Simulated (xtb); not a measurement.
**Run report: C$_{3}$H$_{3}$ClZn, geometry relaxation (part 1 of 2)**

- system: C$_{3}$H$_{3}$ClZn
- method: GFN2-xTB (xtb 6.7.1 later snapshot)

The geometry comes from this level: GFN2-xTB.

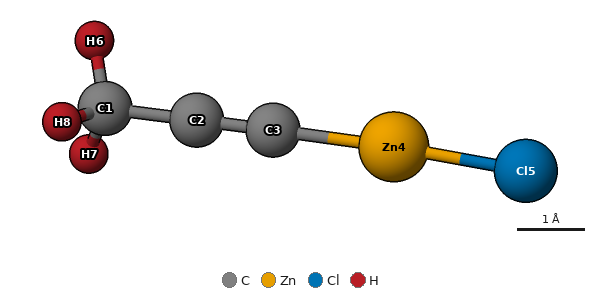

The structure as given in the input (ball-and-stick view, seen at a tilt; atoms are numbered from 1 in the order of the input). Sticks mark near contacts.

## Input (start.xyz)
```
8

C      0.283040    -1.378080     1.076640
C      0.058720    -0.241060     0.212900
C     -0.132430     0.702210    -0.510090
Zn    -0.435270     2.184920    -1.665490
Cl    -0.794550     3.735790    -3.003500
H     -0.231390    -1.228330     2.024840
H     -0.097720    -2.280830     0.601690
H      1.349600    -1.494620     1.263000
```

Run as:
```bash
xtb -o vtight --parallel 1 -- start.xyz > run.log
```

## What the program printed
```
* xtb version 6.7.1
   ID    Z sym.   atoms
    1    6 C      1-3
    2   30 Zn     4
    3   17 Cl     5
    4    1 H      6-8

           -------------------------------------------------
          |                Calculation Setup                |
           -------------------------------------------------

          program call               : xtb -o vtight --parallel 1 -- start.xyz
          coordinate file            : start.xyz
          omp threads                :                     1

           -------------------------------------------------
          |                 G F N 2 - x T B                 |
           -------------------------------------------------

      * Hamiltonian:
        H0-scaling (s, p, d)           1.850000    2.230000    2.230000
        zeta-weighting                 0.500000
      * Dispersion:
        s8                             2.700000
        a1                             0.520000
        a2                             5.000000
        s9                             5.000000
      * Repulsion:
        kExp                           1.500000    1.000000
        rExp                           1.000000
      * Coulomb:
        alpha                          2.000000
        third order                    shell-resolved
        anisotropic                    true
        a3                             3.000000
        a5                             4.000000
        cn-shift                       1.200000
        cn-exp                         4.000000
        max-rad                        5.000000

          ...................................................
          :                      SETUP                      :
          :.................................................:
          :  # basis functions                  29          :
          :  # atomic orbitals                  28          :
          :  # shells                           14          :
          :  # electrons                        24          :
          :  max. iterations                   250          :
          :  Hamiltonian                  GFN2-xTB          :
          :  restarted?                      false          :
          :  GBSA solvation                  false          :
          :  PC potential                    false          :
          :  electronic temp.          300.0000000     K    :
          :  accuracy                    1.0000000          :
          :  -> integral cutoff          0.2500000E+02      :
          :  -> integral neglect         0.1000000E-07      :
          :  -> SCF convergence          0.1000000E-05 Eh   :
          :  -> wf. convergence          0.1000000E-03 e    :
          :  Broyden damping             0.4000000          :
          :  net charge                          0          :
          :  unpaired electrons                  0          :
          ...................................................

 iter      E             dE          RMSdq      gap      omega  full diag
   1    -13.1315505 -0.131316E+02  0.136E+01    4.83       0.0  T
   2    -13.1556092 -0.240587E-01  0.662E+00    6.04       1.0  T
   3    -13.0311153  0.124494E+00  0.458E+00    4.53       1.0  T
   4    -13.1937697 -0.162654E+00  0.121E+00    5.44       1.0  T
   5    -13.1984813 -0.471154E-02  0.628E-01    5.49       1.0  T
   6    -13.2018983 -0.341705E-02  0.125E-01    5.47       1.0  T
   7    -13.2019158 -0.174733E-04  0.233E-02    5.49       1.5  T
   8    -13.2019164 -0.627453E-06  0.121E-02    5.48       2.9  T
   9    -13.2019167 -0.279119E-06  0.849E-03    5.48       4.2  T
  10    -13.2019169 -0.184937E-06  0.493E-03    5.48       7.2  T
  11    -13.2019169 -0.382680E-07  0.200E-03    5.48      17.7  T
  12    -13.2019170 -0.346565E-07  0.533E-04    5.48      66.3  T
  13    -13.2019170 -0.162546E-08  0.749E-05    5.48     472.3  T

   *** convergence criteria satisfied after 13 iterations ***

         #    Occupation            Energy/Eh            Energy/eV
      -------------------------------------------------------------
         1        2.0000           -1.0366711             -28.2093
       ...           ...                  ...                  ...
         6        2.0000           -0.5086366             -13.8407
         7        2.0000           -0.5042283             -13.7207
         8        2.0000           -0.4295038             -11.6874
         9        2.0000           -0.4294876             -11.6870
        10        2.0000           -0.4199385             -11.4271
        11        2.0000           -0.4167416             -11.3401
        12        2.0000           -0.4167215             -11.3396 (HOMO)
        13                         -0.2152126              -5.8562 (LUMO)
        14                         -0.1919862              -5.2242
        15                         -0.1916904              -5.2162
        16                         -0.0597807              -1.6267
        17                         -0.0591030              -1.6083
       ...                                ...                  ...
        28                          1.2075245              32.8584
      -------------------------------------------------------------
                  HL-Gap            0.2015089 Eh            5.4833 eV
             Fermi-level           -0.3159671 Eh           -8.5979 eV

 SCC (total)                   0 d,  0 h,  0 min,  0.004 sec
 SCC setup                      ...        0 min,  0.000 sec (  1.459%)
 Dispersion                     ...        0 min,  0.000 sec (  0.690%)
 classical contributions        ...        0 min,  0.000 sec (  0.141%)
 integral evaluation            ...        0 min,  0.000 sec ( 11.940%)
 iterations                     ...        0 min,  0.003 sec ( 63.207%)
 molecular gradient             ...        0 min,  0.001 sec ( 20.885%)
 printout                       ...        0 min,  0.000 sec (  1.405%)

         :::::::::::::::::::::::::::::::::::::::::::::::::::::
         ::                     SUMMARY                     ::
         :::::::::::::::::::::::::::::::::::::::::::::::::::::
         :: total energy             -13.008806784597 Eh    ::
         :: gradient norm              0.000419855820 Eh/a0 ::
         :: HOMO-LUMO gap              5.483335373892 eV    ::
         ::.................................................::
         :: SCC energy               -13.201936042952 Eh    ::
         :: -> isotropic ES            0.055529825986 Eh    ::
         :: -> anisotropic ES          0.000845281066 Eh    ::
         :: -> anisotropic XC          0.007404713888 Eh    ::
         :: -> dispersion             -0.004051422533 Eh    ::
         :: repulsion energy           0.193129258355 Eh    ::
         :: add. restraining           0.000000000000 Eh    ::
         :: total charge              -0.000000000000 e     ::
         :::::::::::::::::::::::::::::::::::::::::::::::::::::

      -----------------------------------------------------------
     |                   =====================                   |
     |                        A N C O P T                        |
     |                   =====================                   |
     |               Approximate Normal Coordinate               |
     |                Rational Function Optimizer                |
      -----------------------------------------------------------

          ...................................................
          :                      SETUP                      :
          :.................................................:
          :   optimization level         verytight          :
          :   max. optcycles                   200          :
          :   ANC micro-cycles                  20          :
          :   degrees of freedom                18          :
          :.................................................:
          :   RF solver                   davidson          :
          :   write xtbopt.log                true          :
          :   linear?                        false          :
          :   energy convergence         0.1000000E-06 Eh   :
          :   grad. convergence          0.2000000E-03 Eh/α :
          :   maximum RF displ.          1.0000000          :
          :   Hlow (freq-cutoff)         0.1000000E-01      :
          :   Hmax (freq-cutoff)         5.0000000          :
          :   S6 in model hess.         20.0000000          :
          ...................................................

generating ANC from exact Hessian ...
Using Lindh-Hessian (1995)
 Shifting diagonal of input Hessian by    1.0054282540504734E-002
 Lowest  eigenvalues of input Hessian
    0.010000    0.000000    0.000000    0.000000    0.000000    0.000000
    0.000000    0.010451    0.011965    0.017897    0.055350    0.072915
    0.100306    0.120431    0.130136    0.145504    0.170837    0.353411
 Highest eigenvalues
    0.453500    0.560655    1.064973    1.117312    1.177084    2.405902

........................................................................
.............................. CYCLE    1 ..............................
........................................................................

 iter      E             dE          RMSdq      gap      omega  full diag
   1    -13.2019170 -0.132019E+02  0.619E-05    5.48       0.0  T
   2    -13.2019170 -0.616573E-11  0.453E-05    5.48     781.3  T
   3    -13.2019170 -0.750866E-11  0.352E-05    5.48    1003.7  T
     SCC iter.                  ...        0 min,  0.001 sec
     gradient                   ...        0 min,  0.001 sec
 * total energy  :   -13.0088068 Eh     change       -0.8276047E-11 Eh
   gradient norm :     0.0004198 Eh/α   predicted     0.0000000E+00 (-100.00%)
   displ. norm   :     0.0163929 α      lambda       -0.2070703E-05
   maximum displ.:     0.0116499 α      in ANC's #4, #3, #2, ...

........................................................................
.............................. CYCLE    2 ..............................
........................................................................

 iter      E             dE          RMSdq      gap      omega  full diag
   1    -13.2020636 -0.132021E+02  0.385E-02    5.49       0.0  T
   2    -13.2020636 -0.854229E-08  0.229E-02    5.49       1.5  T
   3    -13.2020635  0.128986E-06  0.327E-03    5.49      10.8  T
   4    -13.2020636 -0.137242E-06  0.864E-04    5.49      40.9  T
   5    -13.2020636 -0.401166E-08  0.501E-04    5.49      70.5  T
     SCC iter.                  ...        0 min,  0.001 sec
     gradient                   ...        0 min,  0.001 sec
 * total energy  :   -13.0088095 Eh     change       -0.2679433E-05 Eh
   gradient norm :     0.0003093 Eh/α   predicted    -0.1034379E-05 ( -61.40%)
   displ. norm   :     0.1140004 α      lambda       -0.1125467E-04
   maximum displ.:     0.0849037 α      in ANC's #3, #4, #2, ...

........................................................................
.............................. CYCLE    3 ..............................
........................................................................

 iter      E             dE          RMSdq      gap      omega  full diag
   1    -13.2022630 -0.132023E+02  0.293E-01    5.51       0.0  T
   2    -13.2022631 -0.120412E-06  0.174E-01    5.51       1.0  T
   3    -13.2022625  0.564766E-06  0.790E-03    5.51       4.5  T
   4    -13.2022632 -0.639972E-06  0.352E-03    5.51      10.1  T
   5    -13.2022632 -0.262712E-07  0.268E-03    5.51      13.2  T
   6    -13.2022632 -0.216181E-07  0.167E-03    5.51      21.1  T
   7    -13.2022632 -0.796990E-08  0.769E-04    5.51      46.0  T
   8    -13.2022632 -0.127429E-08  0.219E-04    5.51     161.7  T
     SCC iter.                  ...        0 min,  0.001 sec
     gradient                   ...        0 min,  0.001 sec
 * total energy  :   -13.0088177 Eh     change       -0.8193133E-05 Eh
   gradient norm :     0.0010864 Eh/α   predicted    -0.5658442E-05 ( -30.94%)
   displ. norm   :     0.0283666 α      lambda       -0.2729321E-05
   maximum displ.:     0.0223505 α      in ANC's #4, #3, #2, ...

........................................................................
.............................. CYCLE    4 ..............................
........................................................................

 iter      E             dE          RMSdq      gap      omega  full diag
   1    -13.2019275 -0.132019E+02  0.697E-02    5.50       0.0  T
   2    -13.2019275 -0.366648E-07  0.413E-02    5.50       1.0  T
   3    -13.2019273  0.167552E-06  0.389E-03    5.50       9.1  T
   4    -13.2019275 -0.191605E-06  0.110E-03    5.50      32.1  T
   5    -13.2019275 -0.117399E-08  0.855E-04    5.50      41.4  T
   6    -13.2019275 -0.653863E-09  0.664E-04    5.50      53.3  T
     SCC iter.                  ...        0 min,  0.001 sec
     gradient                   ...        0 min,  0.001 sec
 * total energy  :   -13.0088190 Eh     change       -0.1306300E-05 Eh
   gradient norm :     0.0007268 Eh/α   predicted    -0.1364793E-05 (   4.48%)
   displ. norm   :     0.0063296 α      lambda       -0.6877241E-06
   maximum displ.:     0.0060886 α      in ANC's #4, #1, #7, ...

........................................................................
.............................. CYCLE    5 ..............................
........................................................................

 iter      E             dE          RMSdq      gap      omega  full diag
   1    -13.2021015 -0.132021E+02  0.146E-02    5.50       0.0  T
   2    -13.2021015 -0.488648E-08  0.871E-03    5.50       4.1  T
   3    -13.2021014  0.453657E-07  0.233E-03    5.51      15.2  T
   4    -13.2021015 -0.454380E-07  0.636E-04    5.50      55.6  T
   5    -13.2021015 -0.279462E-08  0.252E-04    5.50     140.3  T
     SCC iter.                  ...        0 min,  0.001 sec
     gradient                   ...        0 min,  0.001 sec
 * total energy  :   -13.0088195 Eh     change       -0.5544788E-06 Eh
   gradient norm :     0.0002292 Eh/α   predicted    -0.3445176E-06 ( -37.87%)
   displ. norm   :     0.0028136 α      lambda       -0.1080093E-06
   maximum displ.:     0.0022839 α      in ANC's #3, #2, #6, ...

........................................................................
.............................. CYCLE    6 ..............................
........................................................................

 iter      E             dE          RMSdq      gap      omega  full diag
   1    -13.2020371 -0.132020E+02  0.117E-02    5.50       0.0  T
   2    -13.2020371 -0.107587E-08  0.693E-03    5.50       5.1  T
   3    -13.2020370  0.127930E-07  0.123E-03    5.50      28.7  T
   4    -13.2020371 -0.127768E-07  0.289E-04    5.50     122.4  T
   5    -13.2020371 -0.695467E-09  0.886E-05    5.50     399.0  T
     SCC iter.                  ...        0 min,  0.001 sec
     gradient                   ...        0 min,  0.001 sec
 * total energy  :   -13.0088196 Eh     change       -0.1038115E-06 Eh
   gradient norm :     0.0001145 Eh/α   predicted    -0.5531699E-07 ( -46.71%)
   displ. norm   :     0.0040612 α      lambda       -0.7311305E-07
   maximum displ.:     0.0030002 α      in ANC's #3, #2, #4, ...

........................................................................
.............................. CYCLE    7 ..............................
........................................................................
```

The xtb run behind this (8 atoms in its input) needed 0.04 s of wall time on one thread of Arm Neoverse V1. The host was shared with other jobs.
